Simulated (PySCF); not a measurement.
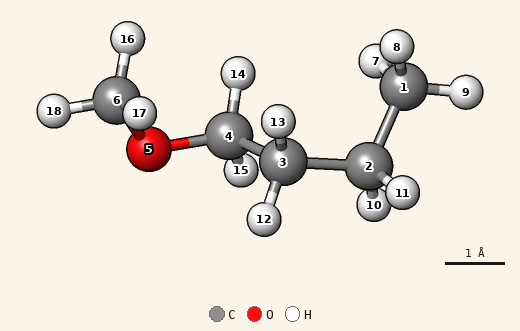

The input geometry (ball-and-stick view, seen at a tilt; atoms are numbered from 1 in the order of the input).

# Geometry relaxation, with input and output: C₅H₁₂O

C₅H₁₂O, computed with PBE0-D3(BJ)/def2-SVP geometry optimisation from a GFN2-xTB Hessian, gas phase (PySCF 2.14.0).

## Input file
```
{"job": {"kind": "geom", "xc": "PBE0", "basis": "def2-SVP", "d3": "d3bj", "grid": 1, "maxiter": 40}, "charge": 0, "multiplicity": 1}
C      2.143871     0.545407    -0.853217
C      1.715042    -0.039819     0.487747
C      0.208159     0.047165     0.724752
C     -0.595411    -0.838308    -0.233833
O     -1.935796    -1.033008     0.160931
C     -2.752600     0.102914     0.035204
H      1.742692    -0.036003    -1.679106
H      1.794572     1.571209    -0.950619
H      3.228470     0.545459    -0.933993
H      2.030541    -1.083781     0.546347
H      2.221274     0.504469     1.288462
H     -0.015768    -0.277635     1.743521
H     -0.109517     1.087270     0.623716
H     -0.566954    -0.423087    -1.252135
H     -0.164153    -1.843157    -0.251141
H     -2.693519     0.523713    -0.976790
H     -2.488373     0.882559     0.758361
H     -3.771290    -0.229049     0.228323
```

The first line tells a small driver script what to run in PySCF; the rest is the geometry in Å.

Launched with:
```bash
OMP_NUM_THREADS=1 python <driver script> task.json out
```

## Output
```
step      E/eV     max force
  0     -7413.72363   0.9001
  1     -7413.77117   0.2022
  2     -7413.77331   0.0289
  3     -7413.77347   0.0780
  4     -7413.77369   0.0344
  5     -7413.77384   0.0404
  6     -7413.77375   0.0303
  7     -7413.77373   0.0137
```

## Trajectory as extended XYZ (Å, eV, eV/Å), 8 frames, from step=0 to step=7
```
18
Properties=species:S:1:pos:R:3:forces:R:3 step=0 energy=-7413.72363
C     2.1439    0.5454   -0.8532   -0.0410  -0.3210   0.6030
C     1.7150   -0.0398    0.4877   -0.4560   0.4440  -0.4010
C     0.2082    0.0472    0.7248    0.2200  -0.5690  -0.4590
C    -0.5954   -0.8383   -0.2338   -0.4860   0.2410   0.6510
O    -1.9358   -1.0330    0.1609    0.1050   0.2910  -0.1090
C    -2.7526    0.1029    0.0352    0.5370  -0.7160   0.0960
H     1.7427   -0.0360   -1.6791   -0.1340  -0.1790  -0.4370
H     1.7946    1.5712   -0.9506   -0.1310   0.4470  -0.1100
H     3.2285    0.5455   -0.9340    0.4400   0.0320  -0.1470
H     2.0305   -1.0838    0.5463    0.1610  -0.3550   0.1260
H     2.2213    0.5045    1.2885    0.2030   0.0630   0.2760
H    -0.0158   -0.2776    1.7435   -0.1620  -0.0680   0.3080
H    -0.1095    1.0873    0.6237   -0.1270   0.3660   0.0690
H    -0.5670   -0.4231   -1.2521    0.0670   0.0290  -0.3000
H    -0.1642   -1.8432   -0.2511    0.2140  -0.2170  -0.0940
H    -2.6935    0.5237   -0.9768   -0.0420   0.1920  -0.3040
H    -2.4884    0.8826    0.7584    0.0140   0.3040   0.1870
H    -3.7713   -0.2290    0.2283   -0.3830   0.0160   0.0440
18
Properties=species:S:1:pos:R:3:forces:R:3 step=1 energy=-7413.77117
C     2.1160    0.5623   -0.8641    0.0240   0.0480  -0.1010
C     1.7180   -0.0308    0.4781    0.0220  -0.1290   0.1100
C     0.2197   -0.0093    0.7688   -0.0900   0.1620   0.0810
C    -0.6069   -0.8597   -0.1868    0.1010  -0.0500  -0.1270
O    -1.9467   -1.0112    0.1909    0.0160   0.0510   0.0090
C    -2.7355    0.1186   -0.0054   -0.1250   0.1540   0.0160
H     1.7131   -0.0151   -1.7121    0.0090   0.0220   0.0330
H     1.7475    1.5976   -0.9664    0.0160  -0.0360   0.0010
H     3.2116    0.5879   -0.9828   -0.0530  -0.0020   0.0170
H     2.0825   -1.0749    0.5446   -0.0200   0.0900  -0.0100
H     2.2389    0.5163    1.2833   -0.0280  -0.0280  -0.0290
H     0.0284   -0.3842    1.7915    0.0370   0.0410  -0.0850
H    -0.1373    1.0412    0.7495    0.0480  -0.1630   0.0060
H    -0.5465   -0.4524   -1.2206   -0.0190  -0.0300   0.0850
H    -0.1792   -1.8779   -0.2208   -0.0450   0.0460   0.0060
H    -2.6758    0.4949   -1.0509    0.0100  -0.0600   0.0960
H    -2.4746    0.9627    0.6692    0.0030  -0.1220  -0.0810
H    -3.7821   -0.1599    0.2006    0.0940   0.0060  -0.0260
18
Properties=species:S:1:pos:R:3:forces:R:3 step=2 energy=-7413.77331
C     2.1242    0.5671   -0.8606   -0.0080   0.0000  -0.0260
C     1.7145   -0.0340    0.4769    0.0130  -0.0020   0.0090
C     0.2154    0.0015    0.7556    0.0060  -0.0190  -0.0090
C    -0.6068   -0.8637   -0.1907   -0.0020   0.0000  -0.0120
O    -1.9456   -1.0137    0.1934    0.0010   0.0040  -0.0050
C    -2.7380    0.1158    0.0038   -0.0020  -0.0040  -0.0010
H     1.7114    0.0053   -1.7136    0.0080   0.0100   0.0180
H     1.7737    1.6085   -0.9522    0.0040  -0.0100   0.0010
H     3.2187    0.5745   -0.9765   -0.0010   0.0020   0.0000
H     2.0698   -1.0786    0.5364    0.0000   0.0020   0.0020
H     2.2346    0.5029    1.2879   -0.0040  -0.0060  -0.0090
H     0.0172   -0.3525    1.7808    0.0000  -0.0070   0.0100
H    -0.1342    1.0473    0.7130   -0.0140   0.0240   0.0080
H    -0.5514   -0.4682   -1.2268   -0.0030  -0.0040   0.0100
H    -0.1808   -1.8810   -0.2126   -0.0040   0.0040   0.0030
H    -2.6733    0.4974   -1.0358    0.0020  -0.0050   0.0030
H    -2.4771    0.9478    0.6857    0.0020   0.0100  -0.0040
H    -3.7811   -0.1699    0.2020    0.0010   0.0030   0.0000
18
Properties=species:S:1:pos:R:3:forces:R:3 step=3 energy=-7413.77347
C     2.1143    0.5776   -0.8613    0.0020  -0.0170   0.0260
C     1.7197   -0.0397    0.4749   -0.0190   0.0320  -0.0190
C     0.2225   -0.0110    0.7699    0.0140  -0.0200  -0.0120
C    -0.6071   -0.8685   -0.1775   -0.0310   0.0110   0.0360
O    -1.9479   -1.0042    0.2079   -0.0150   0.0680  -0.0190
C    -2.7374    0.1240   -0.0135    0.0550  -0.0030  -0.0010
H     1.7011    0.0196   -1.7157   -0.0030   0.0000  -0.0010
H     1.7541    1.6163   -0.9410    0.0010   0.0010   0.0020
H     3.2080    0.5956   -0.9842   -0.0020   0.0020  -0.0010
H     2.0789   -1.0832    0.5201    0.0020  -0.0120   0.0000
H     2.2455    0.4903    1.2861    0.0060   0.0010   0.0000
H     0.0363   -0.3770    1.7936    0.0000   0.0000  -0.0050
H    -0.1321    1.0344    0.7430    0.0020   0.0020   0.0030
H    -0.5483   -0.4744   -1.2128    0.0020   0.0030  -0.0150
H    -0.1914   -1.8897   -0.1977    0.0040  -0.0050  -0.0030
H    -2.6833    0.4654   -1.0697   -0.0090  -0.0210   0.0680
H    -2.4633    0.9820    0.6342   -0.0140  -0.0590  -0.0490
H    -3.7784   -0.1510    0.2102    0.0050   0.0190  -0.0110
18
Properties=species:S:1:pos:R:3:forces:R:3 step=4 energy=-7413.77369
C     2.1067    0.5772   -0.8642    0.0120  -0.0040   0.0320
C     1.7201   -0.0378    0.4751   -0.0210   0.0050  -0.0130
C     0.2237   -0.0175    0.7762    0.0030   0.0140   0.0060
C    -0.6064   -0.8708   -0.1741   -0.0190   0.0050   0.0160
O    -1.9491   -1.0014    0.2054    0.0010   0.0200   0.0000
C    -2.7327    0.1287   -0.0180    0.0120  -0.0220   0.0020
H     1.6975    0.0119   -1.7150   -0.0080  -0.0080  -0.0150
H     1.7368    1.6121   -0.9478   -0.0010   0.0040   0.0020
H     3.2001    0.6055   -0.9891   -0.0080  -0.0020   0.0010
H     2.0855   -1.0795    0.5225   -0.0010   0.0000  -0.0030
H     2.2461    0.4974    1.2824    0.0050   0.0040   0.0080
H     0.0433   -0.3914    1.7985    0.0030   0.0080  -0.0180
H    -0.1359    1.0275    0.7588    0.0150  -0.0290  -0.0020
H    -0.5422   -0.4762   -1.2091    0.0010   0.0020  -0.0060
H    -0.1944   -1.8936   -0.1936    0.0010  -0.0020  -0.0050
H    -2.6709    0.4722   -1.0709   -0.0030  -0.0010   0.0020
H    -2.4601    0.9824    0.6320    0.0040   0.0030  -0.0030
H    -3.7768   -0.1405    0.1972    0.0050   0.0040  -0.0030
18
Properties=species:S:1:pos:R:3:forces:R:3 step=5 energy=-7413.77384
C     2.1071    0.5818   -0.8610   -0.0050   0.0020  -0.0070
C     1.7202   -0.0398    0.4742    0.0060  -0.0100   0.0010
C     0.2250   -0.0181    0.7763   -0.0070   0.0080   0.0060
C    -0.6081   -0.8717   -0.1709    0.0190  -0.0090  -0.0140
O    -1.9492   -1.0001    0.2120    0.0010  -0.0030   0.0100
C    -2.7325    0.1266   -0.0214   -0.0270   0.0300   0.0020
H     1.6891    0.0271   -1.7156    0.0020   0.0020   0.0050
H     1.7457    1.6207   -0.9350    0.0010  -0.0020   0.0010
H     3.1998    0.6016   -0.9904    0.0010  -0.0010   0.0010
H     2.0837   -1.0825    0.5153   -0.0030   0.0030  -0.0020
H     2.2486    0.4897    1.2844   -0.0020  -0.0010  -0.0010
H     0.0451   -0.3899    1.7988    0.0000   0.0000   0.0000
H    -0.1328    1.0267    0.7580    0.0020  -0.0040  -0.0010
H    -0.5453   -0.4791   -1.2072   -0.0020   0.0000   0.0050
H    -0.1963   -1.8949   -0.1907   -0.0020   0.0030   0.0000
H    -2.6822    0.4529   -1.0808   -0.0010  -0.0050   0.0120
H    -2.4513    0.9918    0.6110   -0.0030  -0.0200  -0.0140
H    -3.7753   -0.1365    0.2095    0.0180   0.0070  -0.0040
18
Properties=species:S:1:pos:R:3:forces:R:3 step=6 energy=-7413.77375
C     2.1023    0.5896   -0.8601   -0.0060   0.0020  -0.0110
C     1.7218   -0.0432    0.4719    0.0080  -0.0040   0.0030
C     0.2281   -0.0230    0.7814   -0.0010  -0.0060   0.0010
C    -0.6088   -0.8767   -0.1623    0.0080  -0.0030  -0.0110
O    -1.9506   -0.9960    0.2221   -0.0070   0.0200  -0.0060
C    -2.7312    0.1299   -0.0295   -0.0020   0.0140  -0.0010
H     1.6788    0.0430   -1.7175    0.0040   0.0060   0.0130
H     1.7422    1.6298   -0.9229    0.0040  -0.0090   0.0010
H     3.1945    0.6086   -0.9954   -0.0020   0.0000   0.0010
H     2.0851   -1.0864    0.5025   -0.0040   0.0050  -0.0010
H     2.2544    0.4794    1.2841   -0.0030  -0.0040  -0.0070
H     0.0533   -0.3954    1.8045    0.0000  -0.0020   0.0040
H    -0.1307    1.0210    0.7653   -0.0020   0.0080  -0.0010
H    -0.5443   -0.4888   -1.2002   -0.0020  -0.0020   0.0070
H    -0.2020   -1.9020   -0.1778   -0.0030   0.0040   0.0020
H    -2.6830    0.4366   -1.0953   -0.0010  -0.0100   0.0270
H    -2.4449    1.0054    0.5864   -0.0040  -0.0240  -0.0180
H    -3.7739   -0.1256    0.2095    0.0120   0.0060  -0.0040
18
Properties=species:S:1:pos:R:3:forces:R:3 step=7 energy=-7413.77373
C     2.1006    0.5916   -0.8594    0.0000   0.0000  -0.0020
C     1.7225   -0.0446    0.4716    0.0050   0.0040   0.0020
C     0.2295   -0.0244    0.7837    0.0000  -0.0060  -0.0030
C    -0.6086   -0.8766   -0.1603   -0.0030   0.0000   0.0060
O    -1.9505   -0.9936    0.2249   -0.0020   0.0020  -0.0030
C    -2.7311    0.1304   -0.0328    0.0090   0.0080  -0.0030
H     1.6762    0.0467   -1.7168    0.0000   0.0010   0.0010
H     1.7398    1.6315   -0.9191    0.0010  -0.0010   0.0010
H     3.1924    0.6118   -0.9960    0.0020  -0.0010   0.0000
H     2.0849   -1.0880    0.4985    0.0010  -0.0030   0.0010
H     2.2568    0.4754    1.2840    0.0000  -0.0020  -0.0020
H     0.0562   -0.3982    1.8065   -0.0020  -0.0030   0.0040
H    -0.1292    1.0197    0.7696   -0.0030   0.0080  -0.0010
H    -0.5444   -0.4887   -1.1978    0.0010   0.0020  -0.0040
H    -0.2036   -1.9024   -0.1759    0.0010  -0.0010   0.0000
H    -2.6879    0.4270   -1.1011   -0.0010  -0.0030   0.0120
H    -2.4400    1.0106    0.5734   -0.0050  -0.0090  -0.0090
H    -3.7723   -0.1219    0.2137   -0.0030   0.0050   0.0010
```

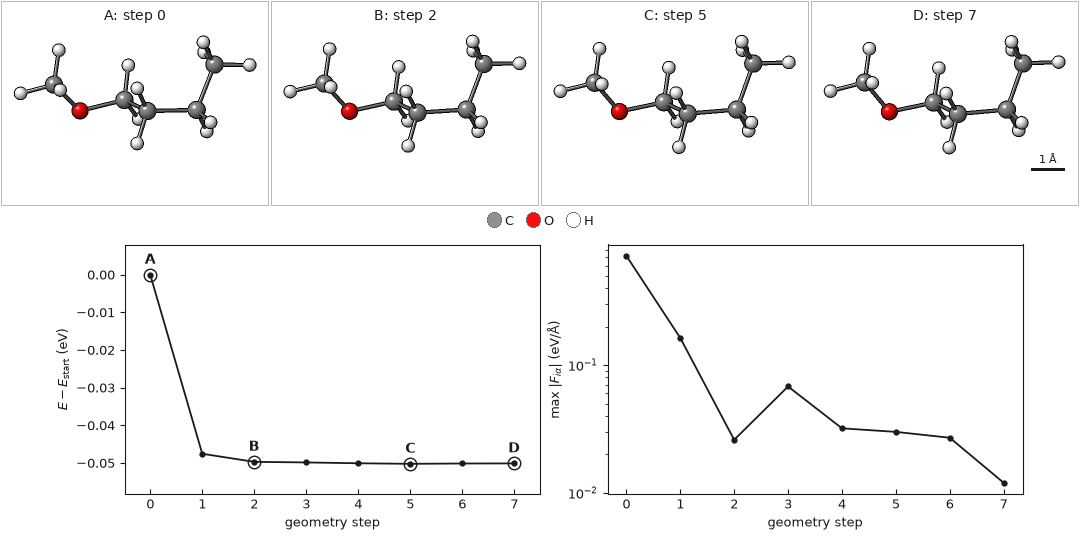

Frames of the relaxation (ball-and-stick view, seen at a tilt) above the curves, on which the letters mark them (steps are counted from 0).

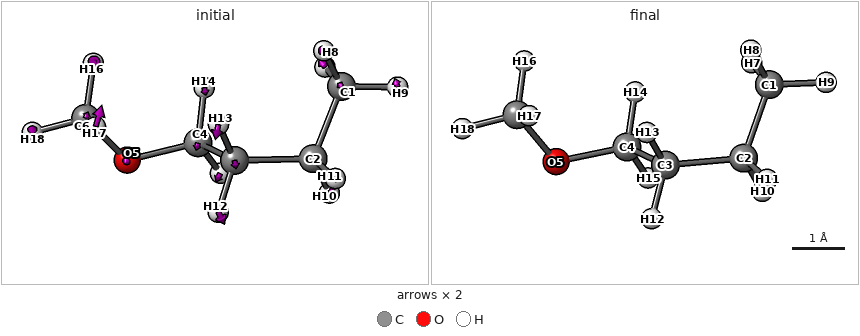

Before (left) and after (right) the relaxation, at one scale (ball-and-stick view, seen at a tilt). The pink arrows give the displacements, magnified 2 times. After 7 geometry steps the energy has fallen by 0.050 eV. The largest force component goes from 0.72 to 0.012 eV/Å. The largest move after the best rigid fit is that of H17, 0.23 Å. By element the largest moves are H 0.23 Å, C 0.10 Å, O 0.08 Å. Distances before and after: C1–H7 1.087 → 1.101 Å, O5–C6 1.405 → 1.393 Å, C4–O5 1.411 → 1.401 Å, C3–C4 1.533 → 1.523 Å. (Atoms are counted from 1 in the order of the input.)

## Results in brief

- outcome: converged
- total energy: −272.451162 hartree
- hardware: 1 CPU thread, shared host
- wall time: 63 s
- peak memory: 0.61 GiB

Hardware: one thread of Arm Neoverse V1. The machine was shared with other jobs.
